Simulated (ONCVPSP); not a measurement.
# Pseudopotential generation for nickel: ONCV, PBEsol

Aim: build the potential from the settings below, then test how well it stands in for the atom: other configurations, scattering, ghost states and the plane-wave cutoff that it needs.

The numbers are computed with ONCVPSP 4.0.1.1 (patched build) (PBEsol, scalar-relativistic, spin-unpolarised reference atom).

### 1 The atom and the settings

Typed settings, in words:

* element: nickel (Ni, Z = 28)
* type: optimised norm-conserving Vanderbilt (ONCV)
* frozen core: [Ne]
* valence charge: 18
* reference configuration: 3s2 3p6 3d8 4s2
* partial waves: 3s+4s: rc 1.45 bohr, ncon 3, nbas 7, qcut 9.6 1/bohr, 2 projectors; 3p: rc 1.05 bohr, ncon 4, nbas 6, qcut 11.9 1/bohr, 1 projector; 3d: rc 1.35 bohr, ncon 4, nbas 9, qcut 9.8 1/bohr, 2 projectors, debl 1 Ha
* local potential: polynomial inside 0.85 bohr (lpopt 5, dvloc0 0 Ha)
* core correction: not asked for

An earlier all-electron run gives the scale for the radii.

All-electron outer shells of the reference configuration (PBEsol, scalar-relativistic, ld1.x):

```tsv
shell	level (eV)	outermost node (bohr)	outermost maximum (bohr)
2p	-844.17	–	0.16
3s	-110.78	0.30	0.64
3p	-71.25	0.27	0.65
3d	-8.90	–	0.63
4s	-5.66	0.92	2.24
4p	-1.19	1.00	3.14
```

### 2 Generating the potential

The input, Ni.dat:

```
# ATOM AND REFERENCE CONFIGURATION
# atsym  z   nc   nv     iexc    psfile
  Ni 28.00    3    4  -116133      upf
#
#   n    l    f
    1    0    2.00
    2    0    2.00
    2    1    6.00
    3    0    2.00
    3    1    6.00
    3    2    8.00
    4    0    2.00
#
# PSEUDOPOTENTIAL AND OPTIMIZATION
# lmax
    2
#
#   l,   rc,      ep,       ncon, nbas, qcut
    0    1.45    0.00    3    7    9.60
    1    1.05    0.00    4    6   11.90
    2    1.35    0.00    4    9    9.80
#
# LOCAL POTENTIAL
# lloc, lpopt,  rc(5),   dvloc0
    4    5    0.85    0.00
#
# VANDERBILT-KLEINMAN-BYLANDER PROJECTORs
# l, nproj, debl
    0    2    3.70
    1    1    1.30
    2    2    1.00
#
# MODEL CORE CHARGE
# icmod, fcfact, rcfact
    0    0.00    0.00
#
# LOG DERIVATIVE ANALYSIS
# epsh1, epsh2, depsh
   -6.00    5.00    0.04
#
# OUTPUT GRID
# rlmax, drl
    6.00    0.01
#
# TEST CONFIGURATIONS
# ncnf
    4
# nvcnf
#   n    l    f
    4
    3    0    2.00
    3    1    6.00
    3    2    8.00
    4    0    1.00
#
    4
    3    0    2.00
    3    1    6.00
    3    2    8.00
    4    0    0.00
#
    4
    3    0    2.00
    3    1    6.00
    3    2    7.00
    4    0    0.00
#
    5
    3    0    2.00
    3    1    6.00
    3    2    8.00
    4    0    0.00
    4    1    2.00
#
```

Run with:

```bash
$ oncvpsp.x < Ni.dat > Ni.out
```

The output, Ni.out (without the consistency checks and plot data):

```text
ONCVPSP  (Optimized Norm-Conservinng Vanderbilt PSeudopotential)
scalar-relativistic version 4.0.1.1, modified

#   n    l    f        energy (Ha)
    1    0    2.00    -3.0150409E+02
    2    0    2.00    -3.6045957E+01
    2    1    6.00    -3.1022624E+01
    3    0    2.00    -4.0709978E+00
    3    1    6.00    -2.6185621E+00
    3    2    8.00    -3.2709799E-01
    4    0    2.00    -2.0809704E-01

Reference configufation results
  iterations    31
  all-electron total energy (Ha)   -1.51923584D+03

Begin loop to  construct optimized pseudo wave functions
and semi-local pseudopoentials for all angular momenta

Calculating optimized projector #   1

 for l=   0

    Fraction of norm inside rc  0.981039
    Optimizing pswf for qcut=   9.61 a_B^-1,  ecut=  46.14 Ha
    Residual kinetic energy error=  8.09D-08 Ha

    Energy error per electron        Cutoff
         Ha          eV             Ha
         0.01000     0.27211       11.36
         0.00100     0.02721       15.46
         0.00010     0.00272       29.88
         0.00001     0.00027       36.13

Calculating optimized projector #   2

 for l=   0

    Fraction of norm inside rc  0.070857
    Optimizing pswf for qcut=   9.61 a_B^-1,  ecut=  46.14 Ha
    Residual kinetic energy error=  6.71D-08 Ha

    Energy error per electron        Cutoff
         Ha          eV             Ha
         0.01000     0.27211        8.34
         0.00100     0.02721       12.42
         0.00010     0.00272       28.73
         0.00001     0.00027       35.89

Calculating optimized projector #   1

 for l=   1

    Fraction of norm inside rc  0.822065
    Optimizing pswf for qcut=  11.91 a_B^-1,  ecut=  70.97 Ha
    Residual kinetic energy error=  4.49D-07 Ha

    Energy error per electron        Cutoff
         Ha          eV             Ha
         0.01000     0.27211       32.87
         0.00100     0.02721       42.08
         0.00010     0.00272       50.43
         0.00001     0.00027       56.92

   Wellstate for l =  2  n =  4
     eigenvalue =   0.6729
     asymptotic potential =   1.1729
     half-point radius =  3.7036

Calculating optimized projector #   1

 for l=   2

    Fraction of norm inside rc  0.784286
    Optimizing pswf for qcut=   9.79 a_B^-1,  ecut=  47.96 Ha
    Residual kinetic energy error=  3.55D-04 Ha

    Energy error per electron        Cutoff
         Ha          eV             Ha
         0.01000     0.27211       38.55
         0.00100     0.02721       44.84
         0.00010     0.00272      109.63
         0.00001     0.00027      176.90

Calculating optimized projector #   2

 for l=   2

    Fraction of norm inside rc  0.086264
    Optimizing pswf for qcut=   9.79 a_B^-1,  ecut=  47.96 Ha
    Residual kinetic energy error=  1.76D-04 Ha

    Energy error per electron        Cutoff
         Ha          eV             Ha
         0.01000     0.27211       35.42
         0.00100     0.02721       43.14
         0.00010     0.00272       50.04
         0.00001     0.00027      103.16

Construct Vanderbilt / Kleinmman-Bylander projectors

B matrix Hermiticity error, ll=   0
   1   2    4.1177E-04

  Orthonormal projector coefficients  1.2450E+01  2.0414E+00

B matrix Hermiticity error, ll=   2
   1   2    1.0780E-04

  Orthonormal projector coefficients -6.6380E+00 -3.3619E+00

Pseudoatom total energy -166.271316

Diagnostic tests using Vanderbilt-Kleinman-Bylander pseudopotentials
  1 or more projectors used as specified by nproj input data

   l    rcore       rmatch      e in        delta e   norm test  slope test

   0   1.4520967   1.4961855  -4.0709978   0.0000054   1.0002279   1.0001989
   0   1.4520967   1.4961855  -0.2080970   0.0000042   1.0000335   1.0000160

   1   1.0512465   1.0831647  -2.6185621  -0.0000254   0.9999898   1.0000156

   2   1.3515116   1.3925464  -0.3270980  -0.0000054   1.0001263   1.0001353
   2   1.3515116   1.3925464   0.6729020   0.0000009   1.0002535   1.0002535

 Testing for bound ghosts
   n   l    E NL Schr. Eq   E Basis Diag.   E Cutoff

   1   0       -4.070992       -4.070990     90.56
   2   0       -0.208093       -0.133131     90.56

   2   1       -2.618587       -2.618354     90.07

   3   2       -0.327103       -0.323964    242.75

 Testing for highly-localized positive-energy ghosts
       l    <radius>/rc     E Basis Diag.   E Cutoff

Test configuration 0

   n   l     f        eae           eps        diff
   1   0  2.0000 -301.50409289
   2   0  2.0000  -36.04595739
   2   1  6.0000  -31.02262425
   3   0  2.0000   -4.07099776   -4.07099237    5.39D-06
   3   1  6.0000   -2.61856205   -2.61858750   -2.54D-05
   3   2  8.0000   -0.32709799   -0.32710335   -5.35D-06
   4   0  2.0000   -0.20809704   -0.20809280    4.24D-06

    Total energies and differences
      AE_ref= -1.51923584D+03  AE_tst= -1.51923584D+03  dif=  0.00D+00
      PS_ref= -1.66271316D+02  PS_tst= -1.66271316D+02  dif= -4.12D-12
      PSP excitation error=  4.12D-12

Test configuration 1

   n   l     f        eae           eps        diff
   1   0  2.0000 -301.84076310
   2   0  2.0000  -36.37529413
   2   1  6.0000  -31.35257772
   3   0  2.0000   -4.40592003   -4.40630892   -3.89D-04
   3   1  6.0000   -2.95400625   -2.95421191   -2.06D-04
   3   2  8.0000   -0.65982914   -0.66031877   -4.90D-04
   4   0  1.0000   -0.48425497   -0.48411342    1.42D-04

    Total energies and differences
      AE_ref= -1.51923584D+03  AE_tst= -1.51889271D+03  dif=  3.43D-01
      PS_ref= -1.66271316D+02  PS_tst= -1.65928208D+02  dif=  3.43D-01
      PSP excitation error=  2.75D-05

Test configuration 2

   n   l     f        eae           eps        diff
   1   0  2.0000 -302.23184236
   2   0  2.0000  -36.75496809
   2   1  6.0000  -31.73320281
   3   0  2.0000   -4.79274460   -4.79400150   -1.26D-03
   3   1  6.0000   -3.34120912   -3.34189475   -6.86D-04
   3   2  8.0000   -1.04147512   -1.04278217   -1.31D-03

    Total energies and differences
      AE_ref= -1.51923584D+03  AE_tst= -1.51825836D+03  dif=  9.77D-01
      PS_ref= -1.66271316D+02  PS_tst= -1.65294071D+02  dif=  9.77D-01
      PSP excitation error=  2.33D-04

Test configuration 3

   n   l     f        eae           eps        diff
   1   0  2.0000 -302.98356898
   2   0  2.0000  -37.52766068
   2   1  6.0000  -32.50392377
   3   0  2.0000   -5.52157176   -5.52304867   -1.48D-03
   3   1  6.0000   -4.06174897   -4.06186913   -1.20D-04
   3   2  7.0000   -1.72832343   -1.72498478    3.34D-03

    Total energies and differences
      AE_ref= -1.51923584D+03  AE_tst= -1.51688258D+03  dif=  2.35D+00
      PS_ref= -1.66271316D+02  PS_tst= -1.63918576D+02  dif=  2.35D+00
      PSP excitation error=  5.25D-04

Test configuration 4

   n   l     f        eae           eps        diff
   1   0  2.0000 -301.63900161
   2   0  2.0000  -36.17306419
   2   1  6.0000  -31.15016819
   3   0  2.0000   -4.20593148   -4.20545598    4.76D-04
   3   1  6.0000   -2.75382656   -2.75312762    6.99D-04
   3   2  8.0000   -0.45803403   -0.45759565    4.38D-04
   4   1  2.0000   -0.10372968   -0.10378369   -5.40D-05

    Total energies and differences
      AE_ref= -1.51923584D+03  AE_tst= -1.51888514D+03  dif=  3.51D-01
      PS_ref= -1.66271316D+02  PS_tst= -1.65921723D+02  dif=  3.50D-01
      PSP excitation error=  1.10D-03
```

Run time: 4.8 s. Hardware: 1 thread of Neoverse-N1, shared host.

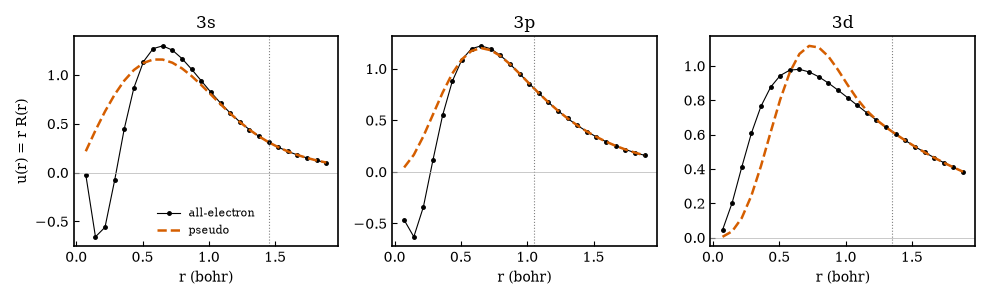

Bound waves of the atom and their pseudo partners (3s, 3p, 3d), with the matching radii dotted. The curves join 26 sampled radii, too few to resolve the innermost nodes.

### 3 The configuration tests of the same run

Excitation and ionisation energies from 3s2 3p6 3d8 4s2, with the error of the potential.

| valence configuration | charge | ΔE all-electron (eV) | error AE − PS (meV) |
| --- | --- | --- | --- |
| 3s2 3p6 3d8 4s1 | +1 | 9.337 | +0.7 |
| 3s2 3p6 3d8 4s0 | +2 | 26.599 | +6.3 |
| 3s2 3p6 3d7 4s0 | +3 | 64.036 | +14 |
| 3s2 3p6 3d8 4s0 4p2 | 0 | 9.543 | +30 |

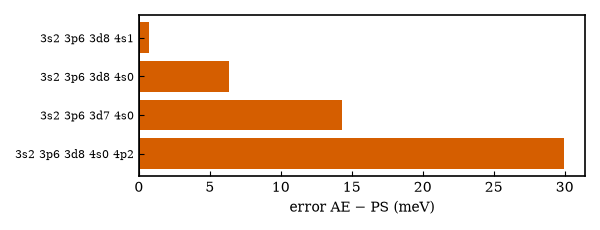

Error of the potential in each test configuration.

### 4 Does it scatter like the atom?

Taken from the files of the generation run. The phase is arctan(r·R′/R) of the radial function R, unwrapped, with energies in Ha. A pole is an energy at which the radial function vanishes at the test radius. The pseudo phase is shifted by a multiple of π to meet the all-electron one at the reference energy. Levels narrower than the energy grid can be missing from the poles. The last column is the largest difference on the grid between −0.5 and +0.5 Ha.

```tsv
channel	radius (bohr)	reference (Ha)	poles AE	poles PS	window around the reference with phases within 0.05 rad (Ha)	largest difference near zero (rad)
s	1.47	-0.21	-3.84	-3.84	the whole range	0.000
p	1.06	-2.62	-0.68	-0.69	below 4.0	0.004
d	1.37	-0.33	0.41	0.41	the whole range	0.000
```

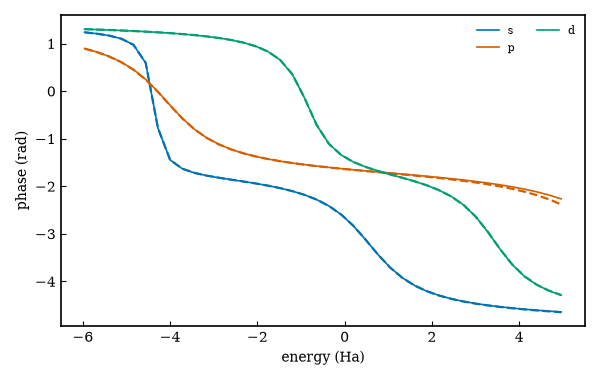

Phases by channel: all-electron solid, pseudo dashed.

### 5 Plane-wave cutoff and ghosts

Read off the output, the cutoffs (Ha) at which the residual kinetic energy of the hardest occupied pseudo-wave falls to 1 and 0.1 mHa per electron: 45 Ha and 110 Ha.

The program's own ghost test: no bound ghost flagged; no localised positive-energy state flagged.

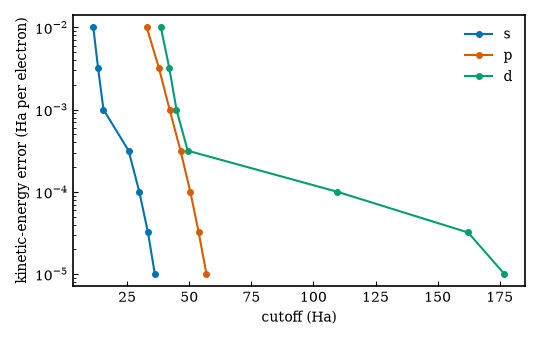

Convergence profile of the first projector's wave in each channel.

### 6 Results

```
                                                quantity                             value
  cutoffs for 1 and 0.1 mHa per electron, occupied waves                  45 Ha and 110 Ha
                                            bound ghosts                        none found
                                          GHOST(+) flags                none at low energy
                            largest test error (AE − PS)  +30 meV, for 3s2 3p6 3d8 4s0 4p2
largest phase difference near zero energy, channels read                         0.004 rad
```

In words: The worst unpolarised test, 3s2 3p6 3d8 4s0 4p2, is off by 30 meV on 9.5 eV; by total energies transferability rates as fair. The potential is hard: the looser tolerance needs 45 Ha. No bound ghost shows below the valence levels. Near zero energy the phases of the channels with partial waves agree within 0.004 rad. All of this concerns the isolated atom, not yet a solid.
